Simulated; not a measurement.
## GaH3Cl2O: geometry relaxation

GaH3Cl2O, computed with RKS PBE/def2-SVP.

The input holds or restrains some coordinates. It belongs to a series of runs on one base structure; here: pulled along the bonds that form and break, towards end A. Figures and captions count atoms from 1; the log counts them from 0 in places.

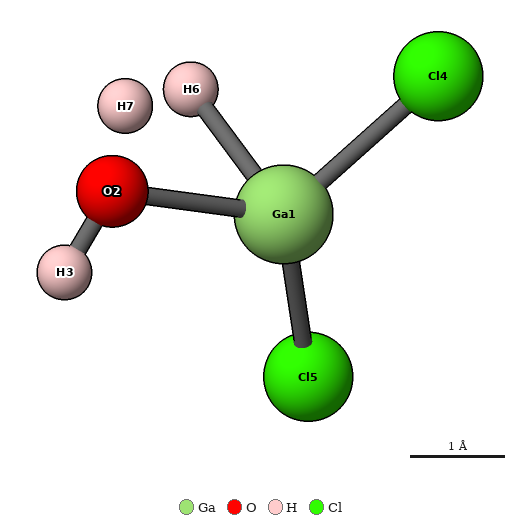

**Figure 1.** The input geometry (ball-and-stick view, seen at a tilt; atoms are numbered from 1 in the order of the input). Sticks mark near contacts.

Results in brief:

```tsv
quantity	value
outcome	converged under the restraints of the input
total energy	−79485.4566 eV
mean-field energy	−79485.4566 eV
largest force (length of the vector) at the end, held atoms and coordinates included	1.944 eV/Å
hardware	2 threads of Arm Neoverse N1, 24 GiB of memory available, shared host
wall time	25 s (CPU time 48 s)
peak memory	0.14 GiB
```

Input file:
```yaml
crystal:
  periodic: [false, false, false]
  atoms:
    - { symbol: Ga, position_ang: [0.0, 0.0, 0.0] }
    - { symbol: O, position_ang: [0.0, 0.0, 2.14] }
    - { symbol: H, position_ang: [-0.9095, -0.2814, 2.4771] }
    - { symbol: Cl, position_ang: [1.9398, 0.0, -1.12] }
    - { symbol: Cl, position_ang: [-1.9398, 0.0, -1.12] }
    - { symbol: H, position_ang: [0.3988, 1.7292, 0.5897] }
    - { symbol: H, position_ang: [0.3085, 1.3378, 1.5381] }
basis:
  gaussian: { orbitals: def2-SVP }
hamiltonian:
  xc: pbe
relax:
  f_tol: 0.15
  max_steps: 25
  restrain:
    - { distance: [0, 5], at: 2.77, k: 30.0 }
    - { distance: [6, 1], at: 2.21, k: 30.0 }
    - { distance: [0, 1], at: 1.79, k: 30.0 }
    - { distance: [6, 5], at: 0.66, k: 30.0 }
output:
  orbitals: {}
```

Launched with:
```bash
dft run input.yaml --threads 2 --pin off --max-ram 3072MiB --backend cpu --events-out ev --progress --plain --runs-dir out
```

The program's output:
```
The last accepted step is kept in [file] (removed where the run ends without a failure and the disk answers)
Engine: dft, aarch64-unknown-linux-gnu
Functional definition: PBE
  parameter kappa = 0.804
  parameter beta = 0.06672455060314922
  exchange = pbe_x(kappa = kappa, mu = beta*pi^2/3)
  correlation = pbe_c(beta = beta)
1062 factors; their error is unknown
mean field evaluation 1: about -79476.8860 eV, gradient 6.4e1 eV
mean field evaluation 2: about -79350.4357 eV, gradient 1.9e2 eV
mean field evaluation 4: about -79483.3116 eV, gradient 2.0e1 eV
mean field evaluation 8: about -79484.1447 eV, gradient 2.9e-1 eV
mean field evaluation 16: about -79484.0878 eV, gradient 1.3e-3 eV
mean field -79484.08780620 eV, -2920.9863506280 hartree, gradient 4.6e-5 eV, S^2 0.000000; 0 other end points of the search recorded, 0 dependent functions left out
the calculation of the forces begins
reference -79484.08784279 eV, -2920.9863519726 hartree; 38, 38 occupied and 59, 59 virtual orbitals, 1062 factors
relax step   1: F+E_penalty+E_count = -79484.08780620 eV  Δ(F+E_penalty+E_count) = +0.000e0 eV  max|allowed force component| = 1.683e0 eV/Å  E_restraint = 23.62202312 eV  max|allowed force component, restraints' pulls added| = 2.405e1 eV/Å  Δτ_max = 0.0000 Å  (29 SCF iters, accepted)
  distance Ga 0 - H 5 = 1.8700 Å
  distance H 6 - O 1 = 1.4991 Å
  distance Ga 0 - O 1 = 2.1400 Å
  distance H 6 - H 5 = 1.0300 Å
these checks for a lower state are left out or cut short: starts, cluster_reference, orbital_swaps, neighbouring_geometries, increment
1062 factors; their error is unknown
mean field -79484.55692425 eV, -2921.0035903983 hartree, gradient 1.2e-5 eV, S^2 0.000000; 0 other end points of the search recorded, 0 dependent functions left out
the calculation of the forces begins
reference -79484.55696022 eV, -2921.0035917202 hartree; 38, 38 occupied and 59, 59 virtual orbitals, 1062 factors
relax step   2: F+E_penalty+E_count = -79484.55692425 eV  Δ(F+E_penalty+E_count) = -4.691e-1 eV  max|allowed force component| = 1.998e0 eV/Å  E_restraint = 9.63627426 eV  max|allowed force component, restraints' pulls added| = 1.565e1 eV/Å  Δτ_max = 0.1949 Å  (33 SCF iters, accepted)
  distance Ga 0 - H 5 = 2.1944 Å
  distance H 6 - O 1 = 1.7519 Å
  distance Ga 0 - O 1 = 2.0544 Å
  distance H 6 - H 5 = 0.8370 Å
these checks for a lower state are left out or cut short: starts, cluster_reference, orbital_swaps, neighbouring_geometries, increment
1062 factors; their error is unknown
mean field evaluation 32: about -79484.8500 eV, gradient 5.5e-2 eV
mean field -79484.85004156 eV, -2921.0143622611 hartree, gradient 1.3e-5 eV, S^2 0.000000; 0 other end points of the search recorded, 0 dependent functions left out
the calculation of the forces begins
reference -79484.85007680 eV, -2921.0143635558 hartree; 38, 38 occupied and 59, 59 virtual orbitals, 1062 factors
relax step   3: F+E_penalty+E_count = -79484.85004156 eV  Δ(F+E_penalty+E_count) = -2.931e-1 eV  max|allowed force component| = 2.163e0 eV/Å  E_restraint = 1.74798303 eV  max|allowed force component, restraints' pulls added| = 8.432e0 eV/Å  Δτ_max = 0.1946 Å  (34 SCF iters, accepted)
  distance Ga 0 - H 5 = 2.5004 Å
  distance H 6 - O 1 = 2.0545 Å
  distance Ga 0 - O 1 = 1.9207 Å
  distance H 6 - H 5 = 0.7107 Å
these checks for a lower state are left out or cut short: starts, cluster_reference, orbital_swaps, neighbouring_geometries, increment
1062 factors; their error is unknown
mean field -79485.27903845 eV, -2921.0301276057 hartree, gradient 2.2e-5 eV, S^2 0.000000; 0 other end points of the search recorded, 0 dependent functions left out
the calculation of the forces begins
reference -79485.27907353 eV, -2921.0301288950 hartree; 38, 38 occupied and 59, 59 virtual orbitals, 1062 factors
relax step   4: F+E_penalty+E_count = -79485.27903845 eV  Δ(F+E_penalty+E_count) = -4.290e-1 eV  max|allowed force component| = 1.927e0 eV/Å  E_restraint = 0.05290463 eV  max|allowed force component, restraints' pulls added| = 1.465e0 eV/Å  Δτ_max = 0.1985 Å  (34 SCF iters, accepted)
  distance Ga 0 - H 5 = 2.7467 Å
  distance H 6 - O 1 = 2.2336 Å
  distance Ga 0 - O 1 = 1.7823 Å
  distance H 6 - H 5 = 0.7087 Å
these checks for a lower state are left out or cut short: starts, cluster_reference, orbital_swaps, neighbouring_geometries, increment
1062 factors; their error is unknown
mean field -79485.41796329 eV, -2921.0352329997 hartree, gradient 2.2e-5 eV, S^2 0.000000; 0 other end points of the search recorded, 0 dependent functions left out
the calculation of the forces begins
reference -79485.41799903 eV, -2921.0352343130 hartree; 38, 38 occupied and 59, 59 virtual orbitals, 1062 factors
relax step   5: F+E_penalty+E_count = -79485.41796329 eV  Δ(F+E_penalty+E_count) = -1.389e-1 eV  max|allowed force component| = 1.531e0 eV/Å  E_restraint = 0.06727181 eV  max|allowed force component, restraints' pulls added| = 7.755e-1 eV/Å  Δτ_max = 0.1992 Å  (29 SCF iters, accepted)
  distance Ga 0 - H 5 = 2.7557 Å
  distance H 6 - O 1 = 2.2285 Å
  distance Ga 0 - O 1 = 1.7870 Å
  distance H 6 - H 5 = 0.7227 Å
these checks for a lower state are left out or cut short: starts, cluster_reference, orbital_swaps, neighbouring_geometries, increment
1062 factors; their error is unknown
mean field -79485.45743587 eV, -2921.0366835901 hartree, gradient 1.2e-5 eV, S^2 0.000000; 0 other end points of the search recorded, 0 dependent functions left out
the calculation of the forces begins
reference -79485.45747183 eV, -2921.0366849116 hartree; 38, 38 occupied and 59, 59 virtual orbitals, 1062 factors
relax step   6: F+E_penalty+E_count = -79485.45743587 eV  Δ(F+E_penalty+E_count) = -3.947e-2 eV  max|allowed force component| = 1.337e0 eV/Å  E_restraint = 0.07849915 eV  max|allowed force component, restraints' pulls added| = 5.498e-1 eV/Å  Δτ_max = 0.0747 Å  (29 SCF iters, accepted)
  distance Ga 0 - H 5 = 2.7767 Å
  distance H 6 - O 1 = 2.2226 Å
  distance Ga 0 - O 1 = 1.7875 Å
  distance H 6 - H 5 = 0.7309 Å
these checks for a lower state are left out or cut short: starts, cluster_reference, orbital_swaps, neighbouring_geometries, increment
1062 factors; their error is unknown
mean field evaluation 64: about -79485.4526 eV, gradient 1.1e-5 eV
mean field -79485.45261178 eV, -2921.0365063080 hartree, gradient 1.1e-5 eV, S^2 0.000000; 0 other end points of the search recorded, 0 dependent functions left out
the calculation of the forces begins
reference -79485.45264764 eV, -2921.0365076261 hartree; 38, 38 occupied and 59, 59 virtual orbitals, 1062 factors
relax step   7: F+E_penalty+E_count = -79485.45261178 eV  Δ(F+E_penalty+E_count) = +4.824e-3 eV  max|allowed force component| = 1.506e0 eV/Å  E_restraint = 0.06495924 eV  max|allowed force component, restraints' pulls added| = 2.415e-1 eV/Å  Δτ_max = 0.0657 Å  (28 SCF iters, accepted)
  distance Ga 0 - H 5 = 2.7745 Å
  distance H 6 - O 1 = 2.2199 Å
  distance Ga 0 - O 1 = 1.7881 Å
  distance H 6 - H 5 = 0.7249 Å
these checks for a lower state are left out or cut short: starts, cluster_reference, orbital_swaps, neighbouring_geometries, increment
1062 factors; their error is unknown
mean field -79485.45655920 eV, -2921.0366513731 hartree, gradient 2.3e-5 eV, S^2 0.000000; 0 other end points of the search recorded, 0 dependent functions left out
the calculation of the forces begins
reference -79485.45659509 eV, -2921.0366526919 hartree; 38, 38 occupied and 59, 59 virtual orbitals, 1062 factors
relax step   8: F+E_penalty+E_count = -79485.45655920 eV  Δ(F+E_penalty+E_count) = -3.947e-3 eV  max|allowed force component| = 1.525e0 eV/Å  E_restraint = 0.06376774 eV  max|allowed force component, restraints' pulls added| = 3.850e-2 eV/Å  Δτ_max = 0.0399 Å  (28 SCF iters, accepted)
```

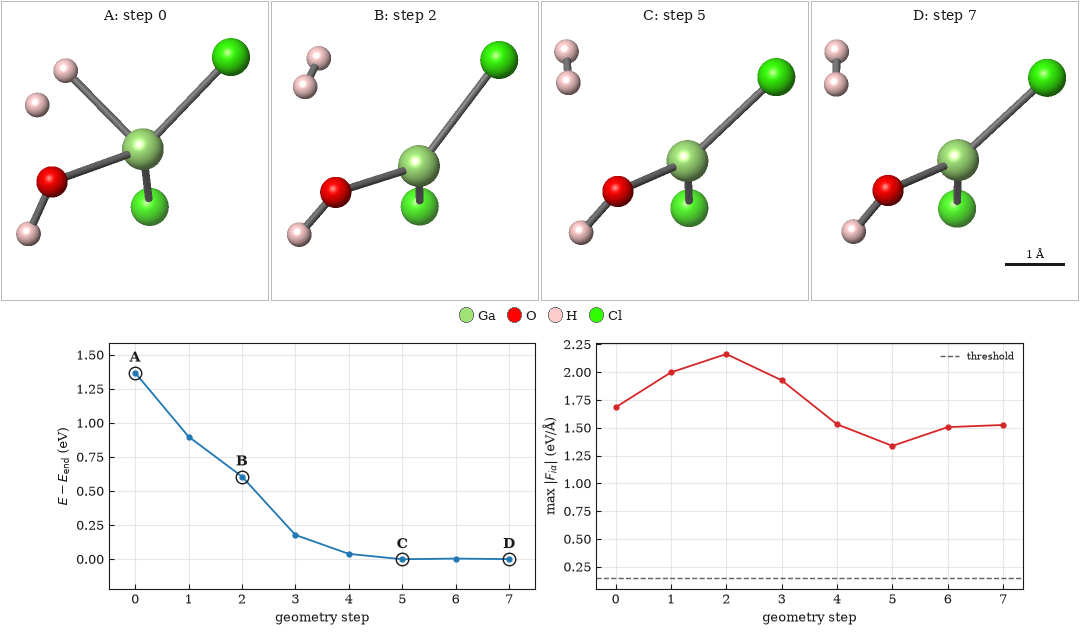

**Figure 2.** Frames of the restrained relaxation (ball-and-stick view, seen at a tilt) above the curves, on which the letters mark them (the first geometry is step 0 here and step 1 in the log).

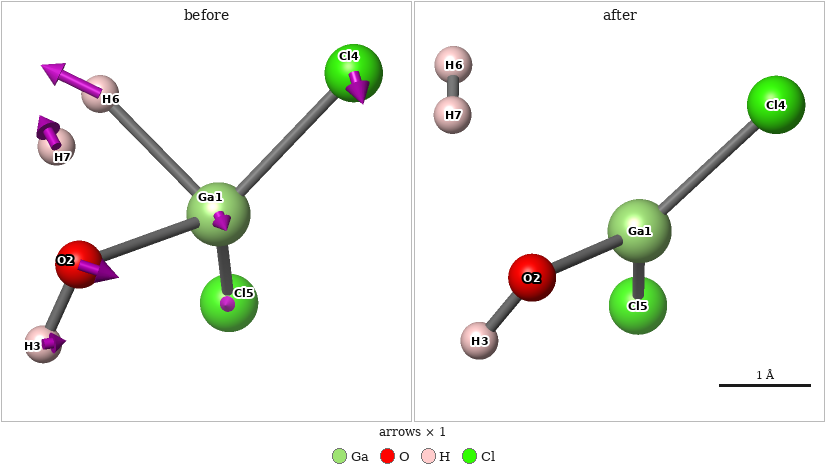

**Figure 3.** Before (left) and after (right) the restrained relaxation, at one scale (ball-and-stick view, seen at a tilt). The pink arrows give the displacements, at true length. Over 7 geometry steps the energy falls by 1.369 eV. Largest force component: 1.7 eV/Å at the start, 1.5 eV/Å at the end. H6 moves most after the best rigid fit: 0.74 Å. By element the largest moves are H 0.74 Å, O 0.47 Å, Cl 0.39 Å, Ga 0.24 Å. Among the contacts that change: Ga1–H6 1.870 → 2.771 Å, Ga1–O2 2.140 → 1.792 Å, H6–H7 1.030 → 0.725 Å, Ga1–Cl4 2.240 → 2.139 Å. New bonds form: H6–H7 (1.03 → 0.72 Å). (Atoms are counted from 1 in the order of the input.)

```
  distance Ga 0 - H 5 = 2.7710 Å
  distance H 6 - O 1 = 2.2180 Å
  distance Ga 0 - O 1 = 1.7917 Å
  distance H 6 - H 5 = 0.7247 Å
1062 factors; their error is unknown
mean field -79485.45655920 eV, -2921.0366513731 hartree, gradient 2.3e-5 eV, S^2 0.000000; 1 other end points of the search recorded, 0 dependent functions left out
the calculation of the forces begins
reference -79485.45659509 eV, -2921.0366526919 hartree; 38, 38 occupied and 59, 59 virtual orbitals, 1062 factors
Total energy: -79485.45659509 eV, -2921.0366526919 hartree
Atom 0 at    -0.017121    -0.235688     0.066856 Å, force     0.024001    -0.026521    -0.097827 eV/Å
Atom 1 at     0.045313    -0.356544     1.853364 Å, force    -0.013908    -0.233194     0.094915 eV/Å
Atom 2 at    -0.854412    -0.355645     2.232235 Å, force    -0.032448    -0.003592     0.026940 eV/Å
Atom 3 at     1.817760    -0.394029    -1.020920 Å, force    -0.010990     0.002660     0.007764 eV/Å
Atom 4 at    -1.886549    -0.031751    -0.979094 Å, force    -0.001996     0.000445     0.010505 eV/Å
Atom 5 at     0.378640     2.360786     0.949954 Å, force     0.174675     1.524990    -1.192407 eV/Å
Atom 6 at     0.314170     1.798472     1.402505 Å, force    -0.139334    -1.264788     1.150110 eV/Å
Dipole moment:    -0.259559     0.051975     0.231417 e Å
```

Trajectory as extended XYZ (Å, eV, eV/Å), 8 frames, from step=1 to step=8:
```
7
Properties=species:S:1:pos:R:3:forces:R:3 step=1 energy=-79484.08781
Ga    0.0000    0.0000    0.0000    0.2957   0.9215   0.9504
O     0.0000    0.0000    2.1400   -0.8603  -0.6143  -1.6835
H    -0.9095   -0.2814    2.4771    1.0783   0.5350  -0.3236
Cl    1.9398    0.0000   -1.1200   -0.8892  -0.4470   0.4794
Cl   -1.9398    0.0000   -1.1200    0.9457  -0.1742   0.6986
H     0.3988    1.7292    0.5897   -0.0714  -0.1133   1.3927
H     0.3085    1.3378    1.5381   -0.4988  -0.1077  -1.5141
7
Properties=species:S:1:pos:R:3:forces:R:3 step=2 energy=-79484.55692
Ga   -0.0290   -0.1548    0.0323    0.4109   0.7783   1.4399
O    -0.0203   -0.1157    2.0863   -0.3621  -0.7336  -1.9976
H    -0.9140   -0.2821    2.4791    0.3652  -0.0600  -0.4021
Cl    1.9256   -0.0073   -1.1120   -1.2642  -0.3683   0.7615
Cl   -1.9322   -0.0041   -1.1131    0.8346  -0.1978   0.5804
H     0.4335    1.8818    0.7058    0.0213  -0.0171   0.6386
H     0.3342    1.4679    1.4265   -0.0057   0.5985  -1.0207
7
Properties=species:S:1:pos:R:3:forces:R:3 step=3 energy=-79484.85004
Ga   -0.0598   -0.3172    0.0869    0.4850   0.9931   0.6977
O    -0.0447   -0.2582    2.0066   -0.0878  -0.5769  -1.4890
H    -0.9179   -0.2931    2.4664    0.2395  -0.1202  -0.5853
Cl    1.8923   -0.0143   -1.0903   -1.4580  -0.4948   0.9704
Cl   -1.9153   -0.0082   -1.1017    0.7530  -0.3133   0.5631
H     0.4665    2.0291    0.7721    0.4105   1.6591  -2.1628
H     0.3767    1.6475    1.3649   -0.3422  -1.1469   2.0059
7
Properties=species:S:1:pos:R:3:forces:R:3 step=4 energy=-79485.27904
Ga   -0.0826   -0.3700    0.1095    0.3863   0.7329  -0.8520
O    -0.0254   -0.3640    1.8908   -0.4090  -0.3457   0.5978
H    -0.8950   -0.3055    2.3581    0.4509  -0.1166  -0.4660
Cl    1.7982   -0.0958   -1.0094   -0.6936  -0.3596   0.4815
Cl   -1.8924   -0.0616   -1.0630    0.2358  -0.2298   0.2719
H     0.5066    2.2119    0.8385    0.4425   1.7175  -1.9269
H     0.3884    1.7707    1.3804   -0.4129  -1.3987   1.8937
7
Properties=species:S:1:pos:R:3:forces:R:3 step=5 energy=-79485.41796
Ga   -0.0540   -0.2602    0.0931    0.3577   0.1386  -0.5600
O     0.0050   -0.3536    1.8767   -0.3935  -0.2884   0.4551
H    -0.8754   -0.3813    2.3248    0.4502   0.0119  -0.3996
Cl    1.8187   -0.2927   -1.0318   -0.5379  -0.0599   0.3903
Cl   -1.8836   -0.0449   -1.0399    0.1027  -0.0586   0.1460
H     0.4123    2.3317    0.9045    0.1302   1.5311  -1.2990
H     0.3748    1.7865    1.3774   -0.1094  -1.2748   1.2672
7
Properties=species:S:1:pos:R:3:forces:R:3 step=6 energy=-79485.45744
Ga   -0.0374   -0.2350    0.0714    0.1389  -0.0271  -0.2735
O     0.0291   -0.3635    1.8531   -0.4006  -0.2292   0.4454
H    -0.8555   -0.3594    2.2919    0.4340   0.0006  -0.3441
Cl    1.8141   -0.3667   -1.0230   -0.1971   0.0021   0.1488
Cl   -1.8814   -0.0425   -1.0236    0.0027   0.0011   0.0524
H     0.3689    2.3683    0.9477    0.0505   1.3370  -0.9991
H     0.3601    1.7844    1.3872   -0.0283  -1.0845   0.9702
7
Properties=species:S:1:pos:R:3:forces:R:3 step=7 energy=-79485.45261
Ga    0.0067   -0.2447    0.0762   -0.0179   0.0064  -0.2140
O     0.0298   -0.3479    1.8612   -0.0020  -0.2669   0.2452
H    -0.8722   -0.3683    2.2412    0.0843   0.0123  -0.1044
Cl    1.8201   -0.4061   -1.0589   -0.0848   0.0036   0.1275
Cl   -1.8642   -0.0187   -0.9648   -0.0175  -0.0095  -0.0107
H     0.3641    2.3655    0.9461    0.1508   1.5058  -1.1990
H     0.3134    1.8058    1.4039   -0.1129  -1.2516   1.1554
7
Properties=species:S:1:pos:R:3:forces:R:3 step=8 energy=-79485.45656
Ga   -0.0171   -0.2357    0.0669    0.0240  -0.0265  -0.0978
O     0.0453   -0.3565    1.8534   -0.0139  -0.2332   0.0949
H    -0.8544   -0.3556    2.2322   -0.0324  -0.0036   0.0269
Cl    1.8178   -0.3940   -1.0209   -0.0110   0.0027   0.0078
Cl   -1.8865   -0.0318   -0.9791   -0.0020   0.0004   0.0105
H     0.3786    2.3608    0.9500    0.1747   1.5250  -1.1924
H     0.3142    1.7985    1.4025   -0.1393  -1.2648   1.1501
```

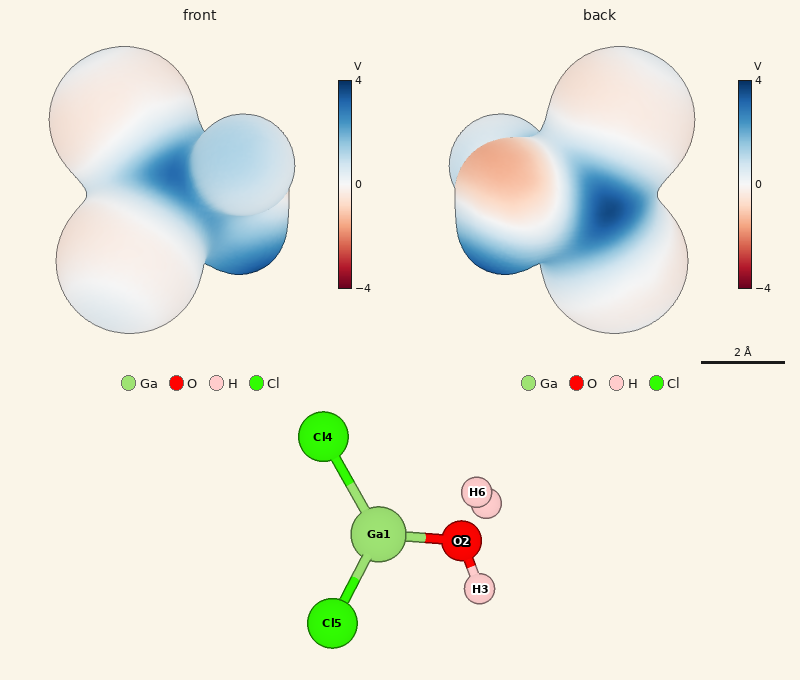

**Figure 4.** The molecular electrostatic potential painted on the density surface at 0.004 e/bohr³, seen at a tilt and from behind; the colour scale runs from red (negative) to blue (positive). The bare structure is drawn below in the same view.

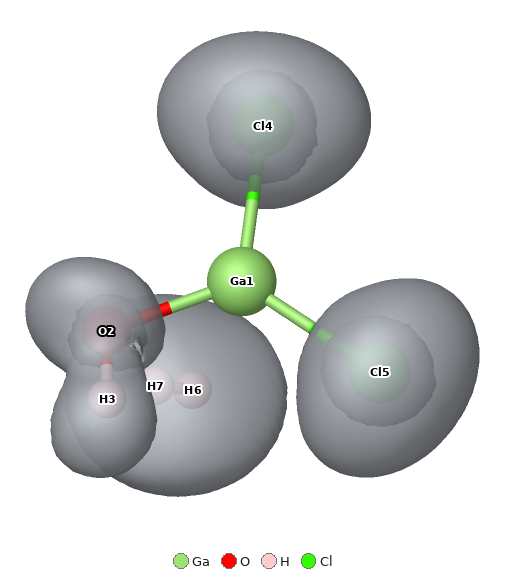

**Figure 5.** Isosurface of the ELF at 0.75 (grey), seen at an oblique angle. Core shells and regions of very low density are left out. Values along the shortest contacts: Ga–O (1.79 Å): the ELF peaks at about 0.90 in the valence shell of O, 0.6 Å from its nucleus, and is about 0.20 at the midpoint.

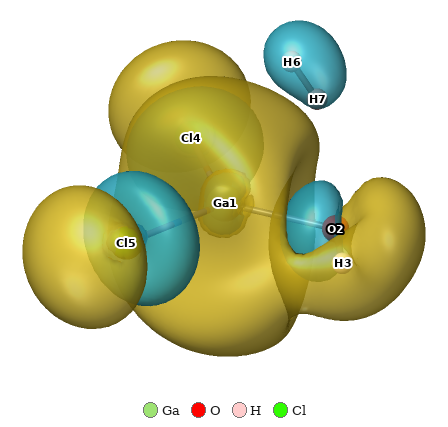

**Figure 6.** The LUMO at ±0.06 Å⁻³ᐟ² (yellow and cyan are the two phases), seen at a tilt. Its weight (Hirshfeld) is mainly on Ga1 (45 %), Cl5 (20 %), Cl4 (20 %) and O2 (15 %). Its energy is −2.40 eV.
